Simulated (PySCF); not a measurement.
**MgCl2 (SMILES [Cl][Mg][Cl]) at 6 levels**

We compute a comparison of 6 runs (HF/STO-3G, B2PLYP/cc-pVTZ, BLYP/cc-pVTZ, M06-L/cc-pVTZ, PBE0/cc-pVTZ, r2SCAN/cc-pVTZ) of MgCl2. The job is set up through a Python script.

Program for the calculation: PySCF 2.14.0.

6 further runs of the same task are left out: 6 set aside as unsound or not needed.

**1. The structure to begin with**

The species is MgCl2 (3 atoms), meant as a singlet with charge 0. SMILES: `[Cl][Mg][Cl]`. One bond was lengthened or shortened from a relaxed shape.

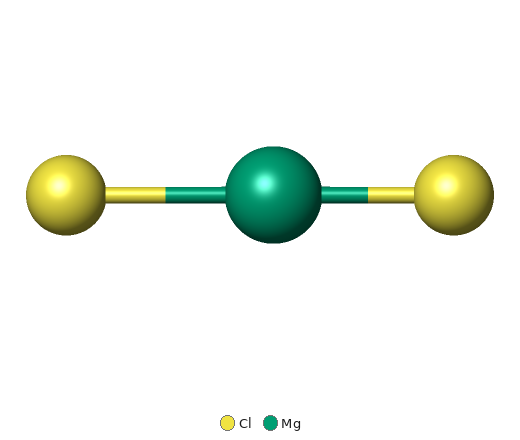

Viewed from a chosen angle; chlorine yellow, magnesium teal.

**2. The energy at HF/STO-3G (run 1)**

File run.py:

```python
from pyscf import gto, scf

mol = gto.M(
    atom='''
Cl       0.533941       2.352539       0.540126
Mg       0.064641       0.288539       0.066226
Cl      -0.470100      -2.086400      -0.477600
''',
    max_memory=1860,
    verbose=3,
    basis='sto-3g',
)

hf = scf.RHF(mol)
hf.conv_tol = 1e-10
hf.kernel()
if not hf.converged:
    hf = hf.newton().run(hf.mo_coeff, hf.mo_occ)

energy = hf.e_tot
print(f'total energy: {energy:.8f} hartree')
```

Launch:

```bash
$ OMP_NUM_THREADS=1 python run.py
```

The log of the run:

```text
converged SCF energy = -1106.46291809707
total energy: -1106.46291810 hartree
```

Wall time 0.72 s (1 thread of Arm Neoverse V1, shared host); peak memory 0.1 GiB.

**3. A single-point energy at B2PLYP/cc-pVTZ (run 2)**

File input.xyz:

```xyz
3
Cl2Mg
Cl     0.533941     2.352539     0.540126
Mg     0.064641     0.288539     0.066226
Cl    -0.470100    -2.086400    -0.477600
```

File job.py:

```python
from pyscf import gto, dft, mp

molecule = gto.M(
    atom='input.xyz',
    basis='cc-pvtz',
    verbose=3,
    spin=0,
    max_memory=1860,
)

mf = dft.RKS(molecule, xc='0.53*HF + 0.47*B88, 0.73*LYP')
mf.conv_tol = 1e-10
mf.grids.level = 5
mf.kernel()
if not mf.converged:
    mf = mf.newton().run(mf.mo_coeff, mf.mo_occ)

pt = mp.MP2(mf, frozen=11).run()
etot = mf.e_tot + 0.27 * pt.e_corr
print('PT2 part  %.8f' % (0.27 * pt.e_corr))
print('Final energy', etot)
```

Launch:

```bash
$ OMP_NUM_THREADS=1 python job.py
```

The log of the run:

```text
converged SCF energy = -1120.16328194697
E(RMP2) = -1120.68139950309  E_corr = -0.518117556121207
E(SCS-RMP2) = -1120.67078087884  E_corr = -0.507498931868791
PT2 part  -0.13989174
Final energy -1120.3031736871244
```

It took 14 s on 1 thread of Arm Neoverse V1, shared host; peak memory 0.51 GiB.

Runs 3 to 5 aren't shown in full; the table further down has their settings and results.

**4. The energy at r2SCAN/cc-pVTZ (run 6)**

File run.py:

```python
from pyscf import gto, dft

mol = gto.Mole()
mol.atom = '''
Cl     0.533941     2.352539     0.540126
Mg     0.064641     0.288539     0.066226
Cl    -0.470100    -2.086400    -0.477600
'''
mol.max_memory = 1860
mol.basis = 'cc-pvtz'
mol.verbose = 3
mol.spin = 0
mol.build()

mf = dft.RKS(mol)
mf.xc = 'r2scan'
mf.conv_tol = 1e-10
mf.grids.level = 5
mf.kernel()
if not mf.converged:
    mf = mf.newton().run(mf.mo_coeff, mf.mo_occ)

etot = mf.e_tot
print('E(%s) = %.9f' % ('R2SCAN', etot))
```

Launch:

```bash
$ OMP_NUM_THREADS=1 python run.py
```

The log of the run:

```text
converged SCF energy = -1120.57869081509
E(R2SCAN) = -1120.578690815
```

Run time: 24 s. Hardware: 1 thread of Arm Neoverse V1, shared host; peak memory 0.53 GiB.

**5. All runs side by side**

| run | level | frozen core orbitals | integration grid | energy (Eh) | dipole moment (D) | HOMO energy (eV) | LUMO energy (eV) | wall time |
| --- | --- | --- | --- | --- | --- | --- | --- | --- |
| 1 | HF/STO-3G | – | – | -1106.462918 | 1.43 | -8.37 | 5.56 | 0.72 s |
| 2 | B2PLYP/cc-pVTZ | 11 | 5 | -1120.303174 | 1.41 | -9.54 | -1.50 | 14 s |
| 3 | BLYP/cc-pVTZ | – | 5 | -1120.665262 | 1.26 | -6.86 | -3.06 | 12 s |
| 4 | M06-L/cc-pVTZ | – | 5 | -1120.648680 | 1.47 | -7.15 | -1.73 | 26 s |
| 5 | PBE0/cc-pVTZ | – | 5 | -1120.255758 | 1.36 | -8.37 | -2.34 | 12 s |
| 6 | r2SCAN/cc-pVTZ | – | 5 | -1120.578691 | 1.35 | -7.33 | -2.58 | 24 s |

**6. Results**

| quantity | value |
| --- | --- |
| run 6: total energy | -1120.57869 Eh |
| run 6: dipole moment | 1.35 D |
| run 6: HOMO energy | -7.33 eV |
| run 6: LUMO energy | -2.58 eV |
| run 6: HOMO–LUMO gap | 4.75 eV |

**Reading.** The dipole moment (its size) runs from 1.26 D (BLYP/cc-pVTZ) to 1.47 D (M06-L/cc-pVTZ). The HOMO–LUMO gap runs from 3.80 eV (BLYP/cc-pVTZ) to 13.93 eV (HF/STO-3G). The two ends differ in method and basis. Totals of different functionals can't be ranked against each other. In run 1 the basis is minimal, so the values are rough. All runs together took 88 s, the longest 26 s.
